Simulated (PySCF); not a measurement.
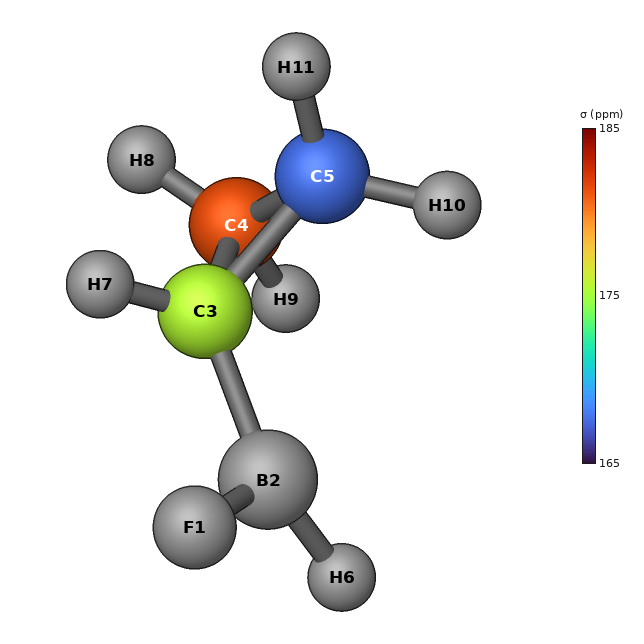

Atoms are coloured by their isotropic NMR shieldings (C only, the others grey). Geometry: a frame of a GFN2-xTB molecular-dynamics simulation, not a minimum. Properties computed with GIAO PBE0/pcSseg-1 NMR shielding, non-relativistic, gas phase (PySCF 2.14.0).

Give the isotropic NMR shieldings of the C atoms atom by atom.

| atom | σ (ppm) |
| --- | --- |
| C3 | 175.5 |
| C4 | 181.3 |
| C5 | 167.7 |

Run time: the PBE0/pcSseg-1 NMR shielding run behind this (11 atoms in its input) needed 18 s on one thread (processor not recorded).
